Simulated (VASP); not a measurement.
**BaNi2P2: structure and properties in VASP**

What structure does BaNi2P2 take at this level, and what are its properties? The steps: magnetic order: ferromagnetic, magnetic order: antiferromagnetic within the cell, magnetic order: antiferromagnetic, q = (0, 0, 1/2), magnetic order: antiferromagnetic, q = (1/2, 1/2, 1/2), magnetic order: antiferromagnetic, q = (1/2, 0, 0), the orders side by side, relaxing cell and atoms (PBEsol + U), second relaxation, single point with fields (PBEsol + U), bands along the symmetry lines (PBEsol + U), density of states (PBEsol + U), bands along the symmetry lines (PBEsol + U + SOC), vibrations at Γ (PBEsol + U) and relaxing the atoms (PBEsol + U), changed input. Left out of this account: 1 further run (bands with PBEsol + U: it shows nothing beyond the runs told). The start is a computed cell from the Materials Project.

Calculated with VASP 6.6.1; PBEsol, DFT+U (Ni d 3 eV), spin-polarised from a ferromagnetic start; plane waves and PAW (Ba_sv, Ni, P), in the first sound run; inputs show where later runs differ.

## (1) Starting point

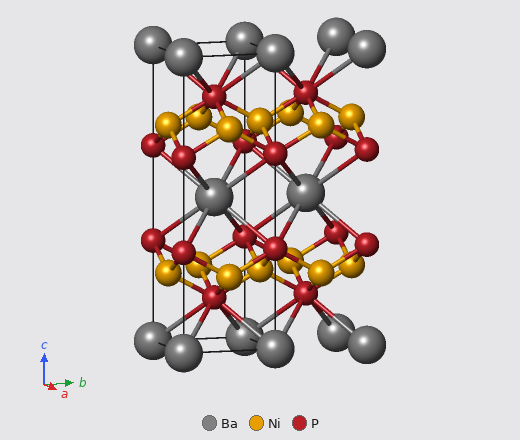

The cell as given, slightly off an axis (barium grey, nickel orange, phosphorus red). 1×2×1 cells are drawn. This picture shows the conventional cell, with its axes. Some periodic images of atoms are drawn too.

Coordinates:

```cif
data_structure
_symmetry_space_group_name_H-M 'I4/mmm'
_symmetry_Int_Tables_number 139
_cell_length_a 3.9095
_cell_length_b 3.9095
_cell_length_c 12.0823
_cell_angle_alpha 90.000
_cell_angle_beta 90.000
_cell_angle_gamma 90.000
_cell_volume 184.67
loop_
_atom_site_label
_atom_site_type_symbol
_atom_site_symmetry_multiplicity
_atom_site_Wyckoff_symbol
_atom_site_fract_x
_atom_site_fract_y
_atom_site_fract_z
_atom_site_occupancy
Ba1 Ba 2 a 0.00000 0.00000 0.00000 1
Ni1 Ni 4 d 0.50000 0.00000 0.75000 1
P1 P 4 e 0.00000 0.00000 0.66077 1
```

## (2) Magnetic order: ferromagnetic

The properties of a magnet depend on its order, so a few collinear patterns are compared first on the cell as listed, beginning with all moments parallel. PBEsol restores the gradient expansion of exchange and is tuned for the cells of solids. A Hubbard U penalises fractional filling of the localised shell, which semilocal functionals favour.

File INCAR:

```
SYSTEM = BaNi2P2
PREC = Accurate
ENCUT = 400
EDIFF = 1E-06
NELM = 100
ISMEAR = 0
SIGMA = 0.05
LREAL = .FALSE.
ALGO = Normal
GGA = PS
NBANDS = 30
ISPIN = 2
MAGMOM = 0 1 1 0 0
LDAU = .TRUE.
LDAUTYPE = 2
LDAUL = -1 2 -1
LDAUU = 0 3 0
LDAUJ = 0 0 0
LDAUPRINT = 1
LASPH = .TRUE.
LMAXMIX = 4
LORBIT = 11
LWAVE = .FALSE.
LCHARG = .FALSE.
KPAR = 8
ISIF = 2
```

File POSCAR:

```
BaNi2P2
1.0
   -3.9094938842      0.0000000000      0.0000000000
    0.0000000000      3.9094938842      0.0000000000
    1.9547469421     -1.9547469421     -6.0411301560
Ba Ni P
1 2 2
Direct
    0.0000000000      0.0000000000      0.0000000000
    0.7500000000      0.2500000000      0.5000000000
    0.2500000000      0.7500000000      0.5000000000
    0.3392298700      0.3392298700      0.6784597400
    0.6607701300      0.6607701300      0.3215402600
```

File KPOINTS:

```
Automatic mesh
0
Gamma
6 6 6
0 0 0
```

PAW data sets: Ba_sv, Ni and P (PBE family, release 64).

Run with:

```
$ mpirun -np 8 vasp_std
```

The log of the run:

```text
[banner, memory and clock lines left out]
running    8 mpi-ranks, on    1 nodes
 distrk:  each k-point on    1 cores,    8 groups
 distr:  one band on    1 cores,    1 groups

 POSCAR found type information on POSCAR BaNiP
 POSCAR found :  3 types and       5 ions
|                                                                             |
|           W    W    AA    RRRRR   N    N  II  N    N   GGGG   !!!           |
|           W    W   A  A   R    R  NN   N  II  NN   N  G    G  !!!           |
|           W    W  A    A  R    R  N N  N  II  N N  N  G       !!!           |
|           W WW W  AAAAAA  RRRRR   N  N N  II  N  N N  G  GGG   !            |
|           WW  WW  A    A  R   R   N   NN  II  N   NN  G    G                |
|           W    W  A    A  R    R  N    N  II  N    N   GGGG   !!!           |
|                                                                             |
|     For optimal performance we recommend to set                             |
|       NCORE = 2 up to number-of-cores-per-socket                            |
|     NCORE specifies how many cores store one orbital (NPAR=cpu/NCORE).      |
|     This setting can greatly improve the performance of VASP for DFT.       |
|     The default, NCORE=1 might be grossly inefficient on modern             |
|     multi-core architectures or massively parallel machines. Do your        |
|     Unfortunately you need to use the default for GW and RPA                |
|     calculations (for HF NCORE is supported but not extensively tested      |
|     yet).                                                                   |
|                                                                             |

|                                                                             |
|               ----> ADVICE to this user running VASP <----                  |
|                                                                             |
|     You enforced a specific xc type in the INCAR file but a different       |
|     [... a line on the potential file left out ...]
|     I HOPE YOU KNOW WHAT YOU ARE DOING!                                     |
|                                                                             |

 LDA part: xc-table for (Slater+PW92), standard interpolation
 POSCAR, INCAR and KPOINTS ok, starting setup
 FFT: planning ... GRIDC
 FFT: planning ... GRID_SOFT
 FFT: planning ... GRID
 WAVECAR not read
 entering main loop
       N       E                     dE             d eps       ncg     rms          rms(c)
DAV:   1     0.258975248551E+03    0.25898E+03   -0.15038E+04  3600   0.115E+03
DAV:   2    -0.592155068594E+01   -0.26490E+03   -0.25159E+03  3786   0.280E+02
DAV:   3    -0.283414572773E+02   -0.22420E+02   -0.21930E+02  4312   0.967E+01
DAV:   4    -0.290875729693E+02   -0.74612E+00   -0.74212E+00  4986   0.164E+01
DAV:   5    -0.291077282438E+02   -0.20155E-01   -0.20149E-01  4668   0.249E+00    0.214E+01
DAV:   6    -0.366386080840E+02   -0.75309E+01   -0.82349E+01  4260   0.133E+02    0.332E+01
DAV:   7    -0.267358843495E+02    0.99027E+01   -0.22121E+01  4560   0.783E+01    0.895E+00
DAV:   8    -0.263217025482E+02    0.41418E+00   -0.47819E+00  5606   0.265E+01    0.396E+00
DAV:   9    -0.263770142434E+02   -0.55312E-01   -0.74964E-01  4852   0.532E+00    0.206E+00
DAV:  10    -0.263690491782E+02    0.79651E-02   -0.74385E-02  5378   0.301E+00    0.841E-01
DAV:  11    -0.263705836167E+02   -0.15344E-02   -0.13919E-02  5164   0.107E+00    0.444E-01
DAV:  12    -0.263713164881E+02   -0.73287E-03   -0.33167E-03  5176   0.462E-01    0.196E-01
DAV:  13    -0.263715950585E+02   -0.27857E-03   -0.48653E-04  5150   0.223E-01    0.723E-02
DAV:  14    -0.263716445191E+02   -0.49461E-04   -0.98472E-05  5118   0.873E-02    0.469E-02
DAV:  15    -0.263716727270E+02   -0.28208E-04   -0.37372E-05  5326   0.627E-02    0.189E-02
DAV:  16    -0.263716770358E+02   -0.43088E-05   -0.11344E-05  4946   0.255E-02    0.721E-03
DAV:  17    -0.263716773112E+02   -0.27538E-06   -0.11960E-06  2768   0.706E-03
   1 F= -.26371677E+02 E0= -.26368903E+02  d E =-.554865E-02  mag=    -0.0004
```

Run time: 29 s. Hardware: 8 MPI ranks of AMD EPYC 7R43, shared host; peak memory 2.2 GiB.

The logs omit lines about the potential files and the build; timing stands in the text.

From OUTCAR (step 2):

```text
ion  position               nearest neighbor table
   1  0.000  0.000  0.000-   4 3.38   5 3.38   5 3.38   5 3.38   4 3.38   4 3.38   5 3.38   4 3.38
                             2 3.60   2 3.60   3 3.60   2 3.60   2 3.60   3 3.60   3 3.60   3 3.60
   2  0.750  0.250  0.500-   4 2.23   5 2.23   5 2.23   4 2.23   3 2.76   3 2.76   3 2.76   3 2.76
                             1 3.60   1 3.60   1 3.60   1 3.60
   3  0.250  0.750  0.500-   4 2.23   5 2.23   5 2.23   4 2.23   2 2.76   2 2.76   2 2.76   2 2.76
                             1 3.60   1 3.60   1 3.60   1 3.60
   4  0.339  0.339  0.678-   3 2.23   2 2.23   2 2.23   3 2.23   1 3.38   1 3.38   1 3.38   1 3.38

  LATTYP: Found a body centered tetragonal cell.
 ALAT       =     3.9094938842
 C/A-ratio  =     3.0904921890

 Subroutine GETGRP returns: Found 16 space group operations
 (whereof 16 operations were pure point group operations)

The static configuration has the point symmetry D_4h.

 Found     30 irreducible k-points:

   k-points           NKPTS =     30   k-points in BZ     NKDIM =     30   number of bands    NBANDS=     30

   dimension x,y,z NGX =    28 NGY =   28 NGZ =   48
   dimension x,y,z NGXF=    56 NGYF=   56 NGZF=   96

   ENCUT  =  400.0 eV  29.40 Ry    5.42 a.u.   6.38  6.38 10.83*2*pi/ulx,y,z

   NELECT =      40.0000    total number of electrons

 k-points in reciprocal lattice and weights: Automatic mesh
   0.00000000  0.00000000  0.00000000       0.005
   0.16666667  0.00000000  0.00000000       0.037
   0.33333333  0.00000000  0.00000000       0.037
   0.50000000  0.00000000  0.00000000       0.019
   0.16666667  0.16666667  0.00000000       0.037
   0.33333333  0.16666667  0.00000000       0.074
   0.50000000  0.16666667  0.00000000       0.074
  -0.33333333  0.16666667 -0.00000000       0.074
  -0.16666667  0.16666667  0.00000000       0.019
[...]
0.16666667  0.16666667  0.33333333       0.019
   0.00000000  0.00000000  0.50000000       0.005

atom =   2  type =  2  l = 2

 onsite density matrix

spin component  1

  0.9028  0.0000  0.0000 -0.0000 -0.0000
  0.0000  0.8556  0.0000 -0.0000 -0.0000
  0.0000  0.0000  0.8802 -0.0000 -0.0000
 -0.0000 -0.0000 -0.0000  0.8556 -0.0000
 -0.0000 -0.0000 -0.0000 -0.0000  0.8167

spin component  2

  0.9027  0.0000  0.0000 -0.0000 -0.0000
  0.0000  0.8557  0.0000 -0.0000 -0.0000
  0.0000  0.0000  0.8801 -0.0000 -0.0000
 -0.0000 -0.0000 -0.0000  0.8557 -0.0000
 -0.0000 -0.0000 -0.0000 -0.0000  0.8167

 occupancies and eigenvectors

  o =  0.8167  v =  0.0000  0.0000  0.0000 -0.0000  1.0000  0.0000  0.0000  0.0000  0.0000  0.0000      0.0000  0.0000  0.0000  0.0000  0.0000  0.0000  0.0000  0.0000  0.0000  0.0000
  o =  0.8167  v =  0.0000  0.0000  0.0000  0.0000  0.0000  0.0000 -0.0000 -0.0000 -0.0000  1.0000      0.0000  0.0000  0.0000  0.0000  0.0000  0.0000  0.0000  0.0000  0.0000  0.0000
  o =  0.8556  v =  0.0000 -0.9993 -0.0000 -0.0367  0.0000  0.0000  0.0000  0.0000  0.0000  0.0000      0.0000  0.0000  0.0000  0.0000  0.0000  0.0000  0.0000  0.0000  0.0000  0.0000
  o =  0.8556  v =  0.0000  0.0367  0.0000 -0.9993 -0.0000  0.0000  0.0000  0.0000  0.0000  0.0000      0.0000  0.0000  0.0000  0.0000  0.0000  0.0000  0.0000  0.0000  0.0000  0.0000
  o =  0.8557  v =  0.0000  0.0000  0.0000  0.0000  0.0000  0.0000 -1.0000 -0.0000  0.0088 -0.0000      0.0000  0.0000  0.0000  0.0000  0.0000  0.0000  0.0000  0.0000  0.0000  0.0000
  o =  0.8557  v =  0.0000  0.0000  0.0000  0.0000  0.0000  0.0000 -0.0088  0.0000 -1.0000 -0.0000      0.0000  0.0000  0.0000  0.0000  0.0000  0.0000  0.0000  0.0000  0.0000  0.0000
  o =  0.8801  v =  0.0000  0.0000  0.0000  0.0000  0.0000  0.0000 -0.0000  1.0000  0.0000  0.0000      0.0000  0.0000  0.0000  0.0000  0.0000  0.0000  0.0000  0.0000  0.0000  0.0000
  o =  0.8802  v =  0.0000 -0.0000  1.0000  0.0000 -0.0000  0.0000  0.0000  0.0000  0.0000  0.0000      0.0000  0.0000  0.0000  0.0000  0.0000  0.0000  0.0000  0.0000  0.0000  0.0000
  o =  0.9027  v =  0.0000  0.0000  0.0000  0.0000  0.0000  1.0000  0.0000  0.0000  0.0000  0.0000      0.0000  0.0000  0.0000  0.0000  0.0000  0.0000  0.0000  0.0000  0.0000  0.0000
  o =  0.9028  v =  1.0000  0.0000  0.0000  0.0000  0.0000  0.0000  0.0000  0.0000  0.0000  0.0000      0.0000  0.0000  0.0000  0.0000  0.0000  0.0000  0.0000  0.0000  0.0000  0.0000

atom =   3  type =  2  l = 2

 onsite density matrix

spin component  1

  0.9028 -0.0000  0.0000  0.0000 -0.0000
 -0.0000  0.8556  0.0000 -0.0000 -0.0000
  0.0000  0.0000  0.8802 -0.0000 -0.0000
  0.0000 -0.0000 -0.0000  0.8556  0.0000
 -0.0000 -0.0000 -0.0000  0.0000  0.8167

spin component  2

  0.9027 -0.0000  0.0000  0.0000 -0.0000
 -0.0000  0.8557  0.0000 -0.0000 -0.0000
  0.0000  0.0000  0.8801 -0.0000 -0.0000
  0.0000 -0.0000 -0.0000  0.8557  0.0000
 -0.0000 -0.0000 -0.0000  0.0000  0.8167

 occupancies and eigenvectors

  o =  0.8167  v =  0.0000  0.0000  0.0000 -0.0000 -1.0000  0.0000  0.0000  0.0000  0.0000  0.0000      0.0000  0.0000  0.0000  0.0000  0.0000  0.0000  0.0000  0.0000  0.0000  0.0000
  o =  0.8167  v =  0.0000  0.0000  0.0000  0.0000  0.0000  0.0000  0.0000  0.0000  0.0000 -1.0000      0.0000  0.0000  0.0000  0.0000  0.0000  0.0000  0.0000  0.0000  0.0000  0.0000
  o =  0.8556  v =  0.0000 -0.7888 -0.0000  0.6146 -0.0000  0.0000  0.0000  0.0000  0.0000  0.0000      0.0000  0.0000  0.0000  0.0000  0.0000  0.0000  0.0000  0.0000  0.0000  0.0000
  o =  0.8556  v =  0.0000  0.6146 -0.0000  0.7888  0.0000  0.0000  0.0000  0.0000  0.0000  0.0000      0.0000  0.0000  0.0000  0.0000  0.0000  0.0000  0.0000  0.0000  0.0000  0.0000
  o =  0.8557  v =  0.0000  0.0000  0.0000  0.0000  0.0000  0.0000 -0.5909 -0.0000 -0.8067 -0.0000      0.0000  0.0000  0.0000  0.0000  0.0000  0.0000  0.0000  0.0000  0.0000  0.0000
  o =  0.8557  v =  0.0000  0.0000  0.0000  0.0000  0.0000  0.0000  0.8067 -0.0000 -0.5909  0.0000      0.0000  0.0000  0.0000  0.0000  0.0000  0.0000  0.0000  0.0000  0.0000  0.0000
  o =  0.8801  v =  0.0000  0.0000  0.0000  0.0000  0.0000  0.0000 -0.0000  1.0000 -0.0000  0.0000      0.0000  0.0000  0.0000  0.0000  0.0000  0.0000  0.0000  0.0000  0.0000  0.0000
  o =  0.8802  v =  0.0000  0.0000 -1.0000 -0.0000 -0.0000  0.0000  0.0000  0.0000  0.0000  0.0000      0.0000  0.0000  0.0000  0.0000  0.0000  0.0000  0.0000  0.0000  0.0000  0.0000
  o =  0.9027  v =  0.0000  0.0000  0.0000  0.0000  0.0000  1.0000  0.0000  0.0000  0.0000  0.0000      0.0000  0.0000  0.0000  0.0000  0.0000  0.0000  0.0000  0.0000  0.0000  0.0000
  o =  0.9028  v =  1.0000  0.0000  0.0000  0.0000  0.0000  0.0000  0.0000  0.0000  0.0000  0.0000      0.0000  0.0000  0.0000  0.0000  0.0000  0.0000  0.0000  0.0000  0.0000  0.0000

 average (electrostatic) potential at core
       1 -33.5780       2 -84.4254       3 -84.4254       4 -82.4057       5 -82.4057

 E-fermi :   6.1115

 spin component 1
 k-point     1 :       0.0000    0.0000    0.0000
  band No.  band energies     occupation
    ...
     15       4.2356      1.00000
     16       4.3454      1.00000
     17       4.7396      1.00000
     18       4.7505      1.00000
     19       4.7505      1.00000
     20       6.5735      0.00000
     21       8.0576      0.00000
     22       8.0576      0.00000
     23       8.7505      0.00000
     24       9.4741      0.00000
    ...

 k-point     2 :       0.1667    0.0000    0.0000
  band No.  band energies     occupation
    ...
     15       4.1044      1.00000
     16       4.3056      1.00000
     17       4.3516      1.00000
     18       4.4656      1.00000
     19       5.3277      1.00000
     20       6.3547      0.00000
     21       7.7225      0.00000
     22       7.9463      0.00000
     23       8.2845      0.00000
     24       9.6141      0.00000
    ...

 k-point     3 :       0.3333    0.0000    0.0000
  band No.  band energies     occupation
    ...
     16       3.8796      1.00000
     17       4.0636      1.00000
     18       4.5358      1.00000
     19       5.9419      1.00000
     20       6.0813      0.80334
     21       7.1988      0.00000
     22       7.4278      0.00000
     23       8.6306      0.00000
     24       9.4848      0.00000
     25      10.4321      0.00000
    ...

 k-point     4 :       0.5000    0.0000    0.0000
  band No.  band energies     occupation
    ...
     14       3.4369      1.00000
     15       3.5076      1.00000
     16       3.5956      1.00000
     17       4.1846      1.00000
     18       4.2254      1.00000
     19       6.4312      0.00000
     20       6.4967      0.00000
     21       6.7624      0.00000
     22       7.0649      0.00000
     23       8.3840      0.00000
    ...

 k-point     5 :       0.1667    0.1667    0.0000
  band No.  band energies     occupation
    ...
     15       4.0224      1.00000
     16       4.1195      1.00000
     17       4.3443      1.00000
     18       4.5908      1.00000
     19       5.1158      1.00000
     20       6.4911      0.00000
     21       6.9266      0.00000
     22       7.7581      0.00000
     23       8.5998      0.00000
     24       9.5652      0.00000
    ...

 k-point     6 :       0.3333    0.1667    0.0000
  band No.  band energies     occupation
    ...
     16       3.9449      1.00000
     17       3.9914      1.00000
     18       4.5303      1.00000
     19       5.4900      1.00000
     20       6.0223      0.99417
     21       6.5664      0.00000
     22       6.9461      0.00000
     23       8.7086      0.00000
     24       9.8091      0.00000
     25      10.3107      0.00000
    ...

  Total       -2.5990783     -2.5990783     -3.0603538      0.0000000     -0.0000000      0.0000000
  in kB      -45.0993906    -45.0993906    -53.1034759      0.0000000     -0.0000000      0.0000000
  external PRESSURE =     -47.7674191 kB  Pullay stress =       0.0000000 kB

  energy-cutoff  :      400.00
  volume of cell :       92.33
      direct lattice vectors                 reciprocal lattice vectors
    -3.909493884  0.000000000  0.000000000    -0.255787585  0.000000000 -0.082765970
     0.000000000  3.909493884  0.000000000     0.000000000  0.255787585 -0.082765970
     1.954746942 -1.954746942 -6.041130156     0.000000000  0.000000000 -0.165531941

 POSITION                                       TOTAL-FORCE (eV/Angst)
 -----------------------------------------------------------------------------------
      0.00000      0.00000      0.00000         0.000000     -0.000000      0.000000
     -1.95475      0.00000     -3.02057         0.000000     -0.000000      0.000000
      0.00000      1.95475     -3.02057        -0.000000      0.000000      0.000000
      0.00000     -0.00000     -4.09866        -0.000000      0.000000      0.429821
     -1.95475      1.95475     -1.94247         0.000000     -0.000000     -0.429821
 -----------------------------------------------------------------------------------
    total drift:                               -0.000000      0.000000     -0.000000

  FREE ENERGIE OF THE ION-ELECTRON SYSTEM (eV)
  ---------------------------------------------------
  free  energy   TOTEN  =       -26.3716773112 eV

  energy  without entropy=      -26.3661286600  energy(sigma->0) =      -26.36890299

 total charge
# of ion       s       p       d       tot
------------------------------------------
    1        2.004   5.579   0.360   7.943
    2        0.477   0.550   8.588   9.616
    3        0.477   0.550   8.588   9.616
    4        1.031   1.428   0.000   2.458
    5        1.031   1.428   0.000   2.458
--------------------------------------------------
tot          5.020   9.535  17.536  32.092

 magnetization (x)
# of ion       s       p       d       tot
------------------------------------------
    1       -0.000   0.000  -0.000  -0.000
    2       -0.000  -0.000  -0.000  -0.000
    3       -0.000  -0.000  -0.000  -0.000
    4       -0.000  -0.000   0.000  -0.000
    5       -0.000  -0.000   0.000  -0.000
--------------------------------------------------
tot         -0.000  -0.000  -0.000  -0.000

[... 6 further parts left out ...]
```

The k-mesh is coarse for a metal. A U on the itinerant d states of such a compound is hard to justify; it moves the bands at the Fermi level. Harder data sets than Ba_sv exist (the GW ones), and pressures, volumes and forces can shift noticeably with them. The PAW data sets were made with PBE, which is usual practice but a small mismatch for other functionals. At this level the cell is under a tension of 4.8 GPa, so at these settings it is away from equilibrium.

This step gave:

```
SCF cycles              : 17
electrons               : 40
bands                   : 30
irreducible k-points    : 30
symmetry operations     : 16
free energy (TOTEN)     : -26.37 eV
energy at zero smearing : -26.37 eV
Fermi energy            : 6.112 eV
pressure                : -4.777 GPa
metallic                : yes
```

The spin moment in the PAW sphere vanishes on all atoms.

Force by atom:

```csv
atom,x (eV/Å),y (eV/Å),z (eV/Å),size
Ba1,0.000,0.000,0.000,0.000
Ni2,0.000,0.000,0.000,0.000
Ni3,0.000,0.000,0.000,0.000
P4,0.000,0.000,0.430,0.430
P5,0.000,0.000,-0.430,0.430
```

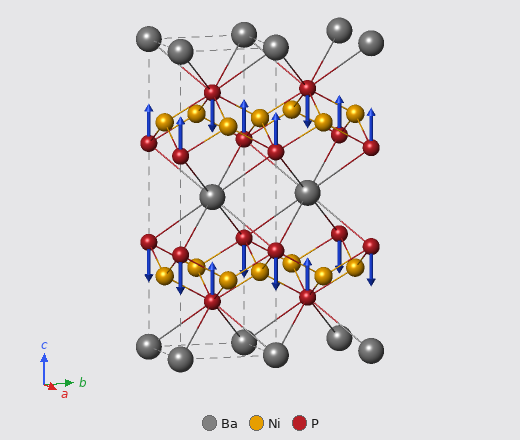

Force as arrows, the longest 0.430 eV/Å. 1×2×1 conventional cells are drawn. Some periodic images of atoms are drawn too.

The moments fall under 0.1 μB, and the mesh shows no gap.

[end of part 1 of 13]

[Lines on the potential files, build, host, timing and source positions are cut from VASP's logs without a mark.]

[Logs are printed without paths, hosts, clocks, repeated set-up lines and the standing remarks that a program may print on its own settings, such as how far it seeks lower states.]

[Hosts, paths, dates, database ids (printed as entryN), source tags and the programs' standing remarks are cut or masked in the printed files.]

[A measured line is paired with the nearest computed mode of its activity, which favours agreement.]

[In band tables of VASP the shares of atoms and orbitals are scaled to a sum of 1 inside the atoms' spheres.]
